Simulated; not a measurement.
# SbPPd: from a guess to a relaxed structure, part 3 of 3

Where does this trial cell of SbPPd go when cell and atoms are let free?

DFT PBE, scalar-relativistic, plane waves, PAW. Earlier steps stand in the parts before.

### 4 Spin check on a coarse mesh

input.yaml reads:

```yaml
crystal:
  lattice:
    - [4.4458284989, 0.0, 0.0]
    - [0.0, 4.4458284989, 0.0]
    - [0.0, 0.0, 6.2419143111]
  atoms:
    - { symbol: Sb, position: [0.0, 0.0, 0.5] }
    - { symbol: Sb, position: [0.5, 0.5, 0.5] }
    - { symbol: P, position: [0.0, 0.0, 0.0] }
    - { symbol: P, position: [0.5, 0.5, 0.0] }
    - { symbol: Pd, position: [0.0, 0.5, 0.1923269722], spin: 1.0 }
    - { symbol: Pd, position: [0.5, 0.0, 0.8076730278], spin: 1.0 }
basis:
  ecutwfc: 420
kpoints:
  mp_grid: { grid: [4, 4, 4] }
hamiltonian:
  xc: pbe
scf:
  occupations: { method: gaussian, width: 0.1 }
  lower_state_search: "off"
output:
  forces: true
  stress: true
  eigenvalues: true
  populations: true
magnetization:
  spin_polarized: true
```

Run with:

```
$ dft run input.yaml --threads 1 --pin off --max-ram 2560MiB --backend cpu --events-out ev --progress --plain --runs-dir out
```

Standard output, shortened:

```text
[...]
SCF converged after 14 iterations
Magnetization: -0.0000 μB (38.0000 up, 38.0000 down)
Absolute magnetization: 0.0000 μB (∫|ρ↑−ρ↓|, with the PAW one-centre terms)
Spin contamination: 0.0000 ħ² per cell (⟨S²⟩ above its minimum at these occupations)
[...]
        0.000000       0.000000      -0.149242
  P = ⅓ Tr σ = -0.1775 GPa (-1.775 kbar)
--- Band table (eV; the first three rows and the last of 36) ---
[...]
--- Löwdin populations: 6 sites ---
  site symbol       q [e]    m [muB]
     0     Sb     15.0474    -0.0000
     1     Sb     15.0474    -0.0000
     2      P      5.4795    -0.0000
     3      P      5.4795    -0.0000
     4     Pd     17.1766     0.0000
     5     Pd     17.1766     0.0000
  spilling = 0.007802 (of n_electrons = 76.000000)
```

Wall time 16 s (1 thread of AMD EPYC 7B13 (Zen 3), shared host); peak memory 0.53 GiB.

Per atom:

```
atom  Löwdin electrons
 Sb1             15.05
 Sb2             15.05
  P3              5.48
  P4              5.48
 Pd5             17.18
 Pd6             17.18
```

The Löwdin counts miss 0.59 of the 76 electrons, which the atomic orbitals do not span, so they are no charges.

The same cell is solved with trial moments on Pd. The largest site moment that stays is 0.00 μB and the cell's total 0.00 μB. The workflow keeps spin only above 0.25 μB on a site, so the next run goes without spin.

### 5 Final relaxation

The end of the coarse run is made exact in the group found at a tolerance of 0.06 Å and reduced to its primitive cell.

input.yaml reads:

```yaml
crystal:
  lattice:
    - [4.4458284989, 0.0, 0.0]
    - [0.0, 4.4458284989, 0.0]
    - [0.0, 0.0, 6.2419143111]
  atoms:
    - { symbol: Sb, position: [0.0, 0.0, 0.5] }
    - { symbol: Sb, position: [0.5, 0.5, 0.5] }
    - { symbol: P, position: [0.0, 0.0, 0.0] }
    - { symbol: P, position: [0.5, 0.5, 0.0] }
    - { symbol: Pd, position: [0.0, 0.5, 0.1923269722] }
    - { symbol: Pd, position: [0.5, 0.0, 0.8076730278] }
basis:
  ecutwfc: 420
kpoints:
  mp_grid: { grid: [8, 8, 6] }
hamiltonian:
  xc: pbe
scf:
  occupations: { method: gaussian, width: 0.1 }
output:
  forces: true
  stress: true
  eigenvalues: true
  write_density: true
  write_potential: true
  elf: true
  volumetric_format: npy
relax:
  adjacent_minimum: "off"
  f_tol: 0.01
  max_steps: 80
  cell: { stress_tol: 0.05 }
```

Run with:

```
$ dft run input.yaml --threads 1 --pin off --max-ram 2560MiB --backend cpu --events-out ev --progress --plain --runs-dir out
```

Standard output:

```text
Warning: RAYON_NUM_THREADS=1 ignored (pool sized by the plan → 1); use --threads N
[... 10 set-up lines as earlier in the session ...]
Crystal: 6 atoms, lattice volume = 123.374 Å³
Basis set: ecut = 420 eV, 2445 PW (Γ), exchange–correlation on 60×60×90 points (8 copies of the dense FFT grid, shifted against one another)
Bands: 46, of which v1, the nominal top of the filled ones, is band 38 counted from 1 (37 counted from 0)
[... 1 set-up line as earlier in the session ...]
Space group: P4/nmm (ITA 129), of the structure as read, at distance tolerance 5.0e-5 Å
k-points: 60 of 384
[... 10 set-up lines as earlier in the session ...]
SCF iter   1: F=—  HF=-28426.708635 eV  |F-HF|=—  |Δ(HF+E_count)|=         —  Δρ=3.98e-3  dr2=3.33e-2  ethr=1.77e-3  ⟨swp⟩=9.6  Hψ=12349  notcnv=0
preconditioner: auto → LDOS  [metal: Δε(μ)=0.049 eV  Ē_g=7.412 eV  σ=0.100 eV  W_gap=0.27  n_scr=36 (ndim 8)  ℏωp=21.1 eV  f_vac=0.023  D(μ)=1.58/eV (n_scr^D=6)  β→1.0]
SCF iter   2: F=—  HF=-28426.708169 eV  |F-HF|=—  |Δ(HF+E_count)|=   4.66e-4  Δρ=2.83e-3  dr2=2.23e-2  ethr=4.38e-5  ⟨swp⟩=2.0  Hψ=4581  notcnv=0  defer=16
SCF iter   3: F=—  HF=-28426.704075 eV  |F-HF|=—  |Δ(HF+E_count)|=   4.09e-3  Δρ=6.89e-4  dr2=6.76e-4  ethr=2.93e-5  ⟨swp⟩=2.0  Hψ=3521  notcnv=0  defer=16
SCF iter   4: F=—  HF=-28426.703974 eV  |F-HF|=—  |Δ(HF+E_count)|=   1.01e-4  Δρ=9.50e-5  dr2=9.23e-6  ethr=8.89e-7  ⟨swp⟩=2.0  Hψ=3671  notcnv=0  defer=16
SCF iter   5: F=—  HF=-28426.703894 eV  |F-HF|=—  |Δ(HF+E_count)|=   8.04e-5  Δρ=2.87e-5  dr2=1.35e-6  ethr=1.21e-8  ⟨swp⟩=2.0  Hψ=3833  notcnv=0  defer=15
SCF iter   6: F=-28426.703894 eV  HF=-28426.703894 eV  |F-HF|=3.35e-9  |Δ(HF+E_count)|=   4.41e-8  Δρ=7.43e-6  dr2=5.43e-8  ethr=1.32e-10  ⟨swp⟩=13.8  Hψ=21649  notcnv=0
SCF 1 converged in 6 iterations: F = -28426.703894 eV  dr2 = 5.43e-8
relax step   1: F+E_penalty+E_count = -28426.70389391 eV  Δ(F+E_penalty+E_count) = +0.000e0 eV  max|allowed force component| = 2.366e-2 eV/Å  Δτ_max = 0.0000 Å  P = -0.191 GPa  Ω = 123.374 Å³  (6 SCF iters, dr2 threshold 1.00e-7 eV, accepted)
Crystal: 6 atoms, lattice volume = 122.750 Å³
Basis set: ecut = 420 eV, 2437 PW (Γ), exchange–correlation on 60×60×90 points (8 copies of the dense FFT grid, shifted against one another)
[... 2 set-up lines as earlier in the session ...]
iter 1 solved again at ethr=3.22e-6 eV; its pass at ethr=3.10e-3 eV (dr2=2.45e-3 eV) is discarded
SCF iter   1: F=—  HF=-28426.709755 eV  |F-HF|=—  |Δ(HF+E_count)|=         —  Δρ=1.04e-3  dr2=1.91e-3  ethr=3.22e-6  ⟨swp⟩=2.0  Hψ=15485  notcnv=0
preconditioner: auto → LDOS  [metal: Δε(μ)=0.051 eV  Ē_g=7.432 eV  σ=0.100 eV  W_gap=0.26  n_scr=36 (ndim 8)  ℏωp=21.2 eV  f_vac=0.024  D(μ)=1.99/eV (n_scr^D=6)  β→1.0]
SCF iter   2: F=—  HF=-28426.709672 eV  |F-HF|=—  |Δ(HF+E_count)|=   8.36e-5  Δρ=6.97e-4  dr2=8.22e-4  ethr=2.51e-6  ⟨swp⟩=2.0  Hψ=3738  notcnv=0
SCF iter   3: F=—  HF=-28426.709534 eV  |F-HF|=—  |Δ(HF+E_count)|=   1.38e-4  Δρ=1.82e-4  dr2=4.23e-5  ethr=1.08e-6  ⟨swp⟩=2.0  Hψ=3620  notcnv=0
SCF iter   4: F=—  HF=-28426.709431 eV  |F-HF|=—  |Δ(HF+E_count)|=   1.03e-4  Δρ=1.94e-5  dr2=3.79e-7  ethr=7.89e-10  ⟨swp⟩=10.6  Hψ=22143  notcnv=0
SCF iter   5: F=-28426.709431 eV  HF=-28426.709431 eV  |F-HF|=2.79e-9  |Δ(HF+E_count)|=   1.96e-7  Δρ=3.87e-6  dr2=1.46e-8  ethr=4.98e-10  ⟨swp⟩=7.0  Hψ=17912  notcnv=0
SCF 2 converged in 5 iterations: F = -28426.709431 eV  dr2 = 1.46e-8
relax step   2: F+E_penalty+E_count = -28426.70943108 eV  Δ(F+E_penalty+E_count) = -5.537e-3 eV  max|allowed force component| = 1.352e-2 eV/Å  Δτ_max = 0.0025 Å  P = +0.244 GPa  Ω = 122.750 Å³  energy of the carried Pulay correction = +1.644e-4 eV  (5 SCF iters, dr2 threshold 6.00e-7 eV, accepted)
Crystal: 6 atoms, lattice volume = 123.227 Å³
iter 1 solved again at ethr=1.46e-6 eV; its pass at ethr=3.10e-3 eV (dr2=1.11e-3 eV) is discarded
SCF iter   1: F=—  HF=-28426.710001 eV  |F-HF|=—  |Δ(HF+E_count)|=         —  Δρ=7.37e-4  dr2=1.14e-3  ethr=1.46e-6  ⟨swp⟩=3.0  Hψ=13929  notcnv=0
preconditioner: auto → LDOS  [metal: Δε(μ)=0.012 eV  Ē_g=7.412 eV  σ=0.100 eV  W_gap=0.07  n_scr=36 (ndim 8)  ℏωp=21.2 eV  f_vac=0.024  D(μ)=2.14/eV (n_scr^D=14)  β→1.0]
SCF iter   2: F=—  HF=-28426.709923 eV  |F-HF|=—  |Δ(HF+E_count)|=   7.83e-5  Δρ=6.24e-4  dr2=5.34e-4  ethr=1.46e-6  ⟨swp⟩=2.0  Hψ=3685  notcnv=0
SCF iter   3: F=—  HF=-28426.709833 eV  |F-HF|=—  |Δ(HF+E_count)|=   9.03e-5  Δρ=1.17e-4  dr2=1.76e-5  ethr=7.03e-7  ⟨swp⟩=2.0  Hψ=4159  notcnv=0
SCF iter   4: F=—  HF=-28426.709717 eV  |F-HF|=—  |Δ(HF+E_count)|=   1.15e-4  Δρ=1.09e-5  dr2=1.64e-7  ethr=3.68e-10  ⟨swp⟩=10.3  Hψ=21431  notcnv=0
SCF iter   5: F=-28426.709717 eV  HF=-28426.709717 eV  |F-HF|=1.93e-8  |Δ(HF+E_count)|=   4.54e-8  Δρ=4.12e-6  dr2=3.12e-8  ethr=2.16e-10  ⟨swp⟩=6.7  Hψ=17427  notcnv=0
SCF 3 converged in 5 iterations: F = -28426.709717 eV  dr2 = 3.12e-8
relax step   3: F+E_penalty+E_count = -28426.70971745 eV  Δ(F+E_penalty+E_count) = -2.864e-4 eV  max|allowed force component| = 6.233e-4 eV/Å  Δτ_max = 0.0003 Å  P = -0.176 GPa  Ω = 123.227 Å³  energy of the carried Pulay correction = +3.862e-5 eV  (5 SCF iters, dr2 threshold 2.80e-7 eV, accepted)
Crystal: 6 atoms, lattice volume = 123.014 Å³
iter 1 solved again at ethr=2.26e-7 eV; its pass at ethr=3.10e-3 eV (dr2=1.72e-4 eV) is discarded
SCF iter   1: F=—  HF=-28426.710044 eV  |F-HF|=—  |Δ(HF+E_count)|=         —  Δρ=3.01e-4  dr2=1.89e-4  ethr=2.26e-7  ⟨swp⟩=2.6  Hψ=12962  notcnv=0
preconditioner: auto → LDOS  [metal: Δε(μ)=0.017 eV  Ē_g=7.416 eV  σ=0.100 eV  W_gap=0.10  n_scr=36 (ndim 8)  ℏωp=21.2 eV  f_vac=0.024  D(μ)=2.12/eV (n_scr^D=14)  β→1.0]
SCF iter   2: F=—  HF=-28426.710038 eV  |F-HF|=—  |Δ(HF+E_count)|=   5.30e-6  Δρ=2.70e-4  dr2=1.02e-4  ethr=2.26e-7  ⟨swp⟩=2.0  Hψ=3720  notcnv=0
SCF iter   3: F=—  HF=-28426.710022 eV  |F-HF|=—  |Δ(HF+E_count)|=   1.65e-5  Δρ=4.25e-5  dr2=2.42e-6  ethr=1.34e-7  ⟨swp⟩=2.0  Hψ=3693  notcnv=0
SCF iter   4: F=—  HF=-28426.709908 eV  |F-HF|=—  |Δ(HF+E_count)|=   1.14e-4  Δρ=3.20e-6  dr2=1.13e-8  ethr=1.26e-10  ⟨swp⟩=9.3  Hψ=20948  notcnv=0
SCF iter   5: F=-28426.709908 eV  HF=-28426.709908 eV  |F-HF|=1.02e-9  |Δ(HF+E_count)|=   3.67e-9  Δρ=1.13e-6  dr2=1.95e-9  ethr=1.48e-11  ⟨swp⟩=5.8  Hψ=15273  notcnv=0
SCF 4 converged in 5 iterations: F = -28426.709908 eV  dr2 = 1.95e-9
relax step   4: F+E_penalty+E_count = -28426.70990760 eV  Δ(F+E_penalty+E_count) = -1.902e-4 eV  max|allowed force component| = 2.594e-3 eV/Å  Δτ_max = 0.0006 Å  P = +0.000 GPa  Ω = 123.014 Å³  energy of the carried Pulay correction = +9.468e-5 eV  (5 SCF iters, dr2 threshold 9.60e-8 eV, accepted)
Initial wavefunctions: pseudopotential atomic-orbital guess (no wavefunctions were taken with the density)
iter 1 solved again at ethr=1.69e-7 eV; its pass at ethr=3.10e-3 eV (dr2=1.29e-4 eV) is discarded
SCF iter   1: F=—  HF=-28426.709843 eV  |F-HF|=—  |Δ(HF+E_count)|=         —  Δρ=7.04e-5  dr2=2.20e-7  ethr=1.69e-7  ⟨swp⟩=3.5  Hψ=19223  notcnv=0
preconditioner: auto → LDOS  [metal: Δε(μ)=0.016 eV  Ē_g=7.417 eV  σ=0.100 eV  W_gap=0.09  n_scr=36 (ndim 8)  ℏωp=21.2 eV  f_vac=0.024  D(μ)=2.11/eV (n_scr^D=14)  β→1.0]
SCF iter   2: F=—  HF=-28426.709821 eV  |F-HF|=—  |Δ(HF+E_count)|=   2.24e-5  Δρ=6.99e-6  dr2=3.29e-8  ethr=2.90e-10  ⟨swp⟩=2.2  Hψ=5139  notcnv=0
SCF iter   3: F=—  HF=-28426.709821 eV  |F-HF|=—  |Δ(HF+E_count)|=   1.60e-8  Δρ=3.33e-6  dr2=1.31e-8  ethr=4.33e-11  ⟨swp⟩=2.0  Hψ=5057  notcnv=0
SCF iter   4: F=—  HF=-28426.709821 eV  |F-HF|=—  |Δ(HF+E_count)|=   6.71e-9  Δρ=7.70e-7  dr2=5.19e-10  ethr=1.72e-11  ⟨swp⟩=2.0  Hψ=3430  notcnv=0
SCF iter   5: F=-28426.709821 eV  HF=-28426.709821 eV  |F-HF|=1.46e-11  |Δ(HF+E_count)|=  1.82e-11  Δρ=1.52e-7  dr2=2.35e-11  ethr=1.00e-12  ⟨swp⟩=7.5  Hψ=15887  notcnv=0
SCF 5 converged in 5 iterations: F = -28426.709821 eV  dr2 = 2.35e-11
relax step   5: F+E_penalty+E_count = -28426.70982076 eV  Δ(F+E_penalty+E_count) = +8.684e-5 eV  max|allowed force component| = 2.517e-3 eV/Å  Δτ_max = 0.0000 Å  P = +0.001 GPa  Ω = 123.014 Å³  stress off target by 2.64e-3 GPa  SCF on the basis re-selected at this cell (its energy is not comparable with the rows above)  (5 SCF iters)
basis re-selected at this cell: Δ(F+E_penalty+E_count) = +8.684e-5 eV, ΔP = +0.001 GPa vs the last step (what re-selecting the basis moved, of the pressure what is left beyond the Pulay correction that the steps carried, after the strain that the cell walked since its last selection, with what the two solves' SCF thresholds leave and, on support functions, any second-order correction that the steps lacked; it is no measure of the basis error at this ecutwfc). This SCF's stress stands 2.64e-3 GPa from its target on what of the cell is left free (relax.cell.stress_tol is 5.00e-2 GPa) and its largest allowed force component is 2.52e-3 eV/Å (relax.f_tol is 1.00e-2 eV/Å): within both
SCF converged after 5 iterations
Free energy (F): -28426.709821 eV
Harris-Foulkes:  -28426.709821 eV  (|F-HF|=1.46e-11)
Internal energy: -28426.699247 eV  (E = F + TS)
E sigma→0 (E₀):  -28426.704534 eV
Entropy (-TS):   -0.010574 eV (-1.762 meV/atom)
Fermi energy:    12.360532 eV
--- Per-component energies (eV) ---
  E_band       = -792.095845
  E_kinetic    = 1577.373281
  E_local      = -8522.052831  (includes V_loc(G=0)·N_el)
  E_nonlocal   = 1223.807385
  E_hartree    = 3662.666218
  E_xc         = -736.820075
  E_vxc        = -736.915442  (∫ρ·V_xc dr)
  E_paw        = -17787.932553  (= ΣΔE_a)
  E_vpaw       = -1659.640659  (= ΣTr[D̂ρ^β])
  E_aug_tail   = 0.000404  (compensation charges beyond the density's cutoff)
  E_ewald      = -7843.741075
  E_smearing   = -0.010574  (= −TS)
  E_closure    = -0.000000  (closes the sum)
  Σ components = -28426.709821   (vs F -28426.709821, Δ=0.00e0)
--- Forces (eV/Å), atoms counted from 1 ---
  atom   1  Sb     0.00000000     0.00000000     0.00000000
  atom   2  Sb     0.00000000     0.00000000     0.00000000
  atom   3  P      0.00000000     0.00000000     0.00000000
  atom   4  P      0.00000000     0.00000000     0.00000000
  atom   5  Pd     0.00000000     0.00000000     0.00251675
  atom   6  Pd     0.00000000     0.00000000    -0.00251675
  max |Σ_I F_I| component: 0.00e0 eV/Å
--- Stress (GPa, compression-positive) ---
       -0.000435       0.000000       0.000000
        0.000000      -0.000435       0.000000
        0.000000       0.000000       0.002635
  P = ⅓ Tr σ = 0.0006 GPa (0.006 kbar)
--- Band table (eV; the first three rows and the last of 60) ---
  k-point 0: bands = ["-72.7909", "-72.7908", "-38.5428", "-38.5428", "-38.5412", "-38.5412", "-38.4834", "-38.4814", "-17.1624", "-17.1037", "-17.0992", "-17.0822", "-17.0822", "-17.0442", "-17.0442", "-17.0296", "-17.0159", "-16.9568", "-0.5672", "1.7775", "2.4718", "5.6608", "6.1210", "6.8544", "6.9566", "6.9566", "8.1542", "8.1542", "8.5567", "8.5567", "8.7407", "9.1489", "9.1572", "9.2041", "10.7573", "12.8145", "13.0160", "13.0160", "13.2165", "13.2165", "13.9310", "14.9880", "16.0983", "16.0983", "16.1687", "16.7276"]
  k-point 1: bands = ["-72.7909", "-72.7908", "-38.5428", "-38.5428", "-38.5412", "-38.5412", "-38.4834", "-38.4814", "-17.1624", "-17.1037", "-17.0992", "-17.0821", "-17.0821", "-17.0442", "-17.0442", "-17.0296", "-17.0159", "-16.9568", "-0.4682", "1.4905", "2.5277", "5.5242", "6.0776", "6.9689", "6.9689", "7.5566", "7.8805", "7.8805", "8.7467", "8.9638", "8.9638", "9.1198", "9.1972", "9.2058", "10.6942", "12.3275", "12.3275", "12.9277", "13.3982", "13.6231", "13.6231", "14.6878", "15.8856", "16.3236", "16.3236", "16.3984"]
  k-point 2: bands = ["-72.7909", "-72.7908", "-38.5428", "-38.5428", "-38.5412", "-38.5412", "-38.4833", "-38.4815", "-17.1624", "-17.1036", "-17.0992", "-17.0821", "-17.0821", "-17.0442", "-17.0442", "-17.0295", "-17.0159", "-16.9568", "-0.1767", "0.8953", "2.6597", "4.8931", "6.9617", "7.0015", "7.0015", "7.6071", "7.6071", "8.4476", "8.7591", "9.0140", "9.1826", "9.3658", "9.6349", "9.6349", "10.5145", "11.4169", "11.4169", "12.1018", "13.3090", "13.9571", "13.9571", "14.6220", "15.1776", "15.4114", "16.0089", "16.0089"]
  k-point 59: bands = ["-72.7908", "-72.7908", "-38.5435", "-38.5435", "-38.5415", "-38.5415", "-38.4823", "-38.4823", "-17.1204", "-17.1204", "-17.0866", "-17.0866", "-17.0535", "-17.0535", "-17.0411", "-17.0411", "-17.0064", "-17.0064", "1.8262", "1.8262", "2.6101", "2.6101", "6.4087", "6.4087", "6.6041", "6.6041", "8.1855", "8.1855", "8.2765", "8.2765", "9.0242", "9.0242", "9.0629", "9.0629", "10.1543", "10.1543", "11.4484", "11.4484", "13.4624", "13.4624", "15.3088", "15.3088", "16.4928", "16.4928", "17.8629", "17.8629"]
--- Relaxed structure (4 steps of the walk, 4 accepted, 1 SCFs on fresh bases) ---
  F+E_penalty+E_count = -28426.70982076 eV   max|allowed force component| = 2.517e-3 eV/Å   (the final SCF, on the basis selected at the relaxed cell)
  cell:  # Å, volume = 123.0140 Å³
    - [4.4713299544986755, 0.0, 0.0]
    - [0.0, 4.4713299544986755, 0.0]
    - [0.0, 0.0, 6.152919851173869]
  atoms:
    - { symbol: Sb, position: [-3.767931706376634e-35, 1.6921848980733383e-36, 0.49999999999999994] }
    - { symbol: Sb, position: [0.5, 0.5, 0.49999999999999994] }
    - { symbol: P, position: [2.3239339266873847e-35, -1.04915463680547e-35, 9.256438882679082e-35] }
    - { symbol: P, position: [0.5, 0.5, -1.0799178696458932e-34] }
    - { symbol: Pd, position: [9.70186008228714e-36, 0.5, 0.19286223350224008] }
    - { symbol: Pd, position: [0.5, -1.015310938844003e-36, 0.8071377664977599] }
```

It took 87 s on 1 thread of AMD EPYC 7B13 (Zen 3), shared host; peak memory 0.62 GiB.

Step by step:

| step | energy from step 1 (eV/cell) | largest force component (eV/Å) | pressure (GPa) | volume (Å³) |
| --- | --- | --- | --- | --- |
| 1 | 0.0000 | 0.0237 | -0.19 | 123.37 |
| 2 | -0.0055 | 0.0135 | 0.24 | 122.75 |
| 3 | -0.0058 | 0.0006 | -0.18 | 123.23 |
| 4 | -0.0060 | 0.0026 | 0.00 | 123.01 |
| 5 | -0.0059 | 0.0025 | 0.00 | 123.01 |

Step 1 is the start. Step 5 repeats the geometry before it on a plane-wave basis chosen anew for that cell, so its energy need not be comparable with the rows above.

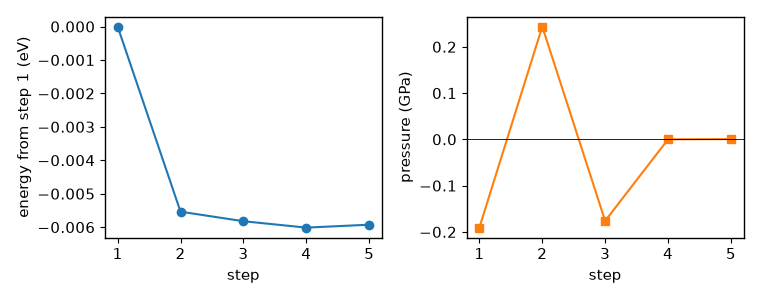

Energy and pressure along the relaxation.

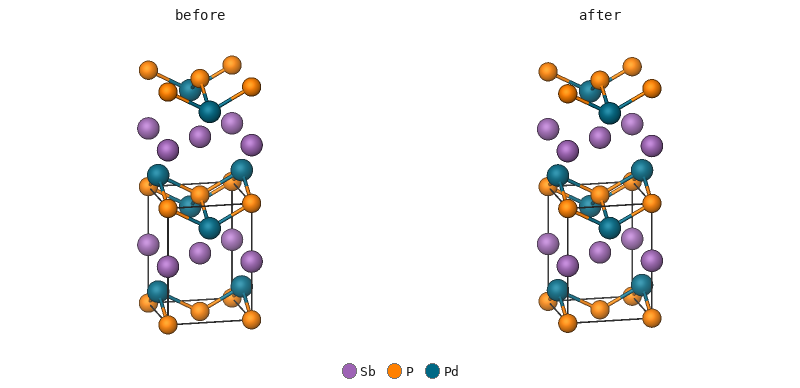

The structure before (left) and after (right) the relaxation, drawn at the same scale.

|  | before | after | change |
| --- | --- | --- | --- |
| a (Å) | 4.446 | 4.471 | +0.6 % |
| b (Å) | 4.446 | 4.471 | +0.6 % |
| c (Å) | 6.242 | 6.153 | -1.4 % |
| volume (Å³/atom) | 20.56 | 20.50 | -0.3 % |
| shortest distance (Å) | 2.526 | 2.531 | +0.2 % |
| space group (0.01 Å) | P4/nmm | P4/nmm | same |

The run keeps the 16 symmetry operations of the start, so it could not have lowered the symmetry.

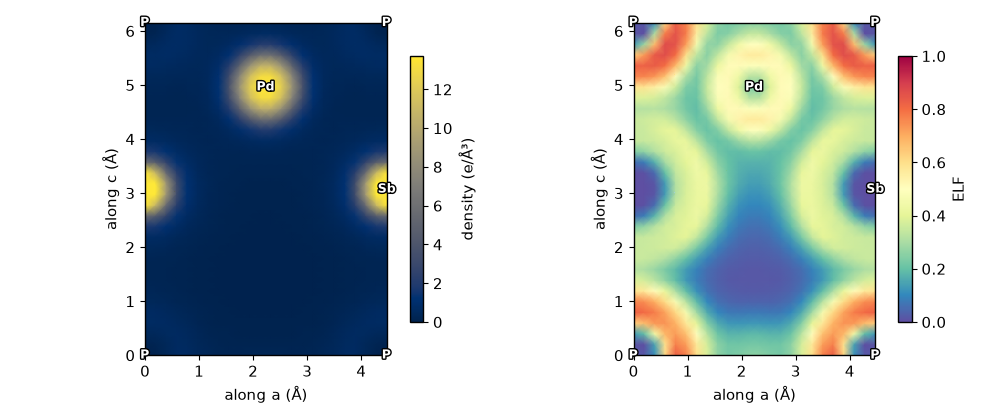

Density (left) and ELF (right) in a lattice plane of the grid's cell (edges 4.47 and 6.15 Å, at 0.000 of the third edge), which holds Sb and P and Pd. Only atoms in the plane are labelled; the density scale stops at 13.72 e/Å³. Both are smooth fields of the valence electrons: close to the nuclei they are not physical.

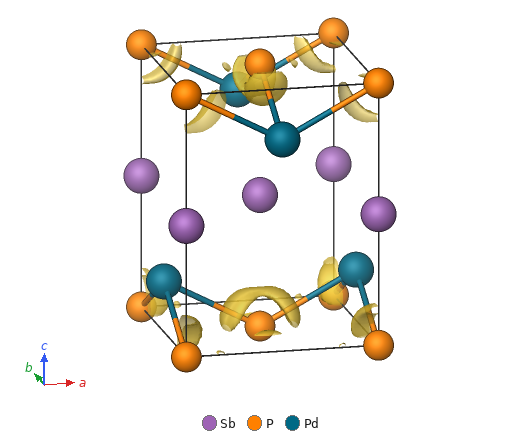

Surface of ELF = 0.80, drawn in one cell.

Outside the cores ELF peaks at 0.87 in the shell around P, 0.8 Å from P; 0.86 on the P–Pd line, 0.8 Å from P.

### 6 Summary of results

The summary covers parts 1 to 3. Changes of volume or cell count from the first structure of part 1.

| quantity | value |
| --- | --- |
| symmetry at the end (tolerance 0.05 Å) | space group P4/nmm (No. 129) |
| conventional cell | a = 4.471 Å, b = 4.471 Å, c = 6.153 Å, α = 90.00°, β = 90.00°, γ = 90.00° |
| volume | 20.50 Å³/atom |
| energy over the elements, black P | -0.11 eV/atom |
| gap on the mesh | none (metal) |

What this shows: The space group P4/nmm (No. 129) is kept, and the volume per atom shrinks by 17.9 % from the first guess. A negative formation energy is needed for stability but isn't enough; other structures and compounds were not set against it here. No finished test with a distortion of lower symmetry is shown, so the end may be a saddle point. The runs treat Sb without spin-orbit coupling. Other magnetic orders were not searched.
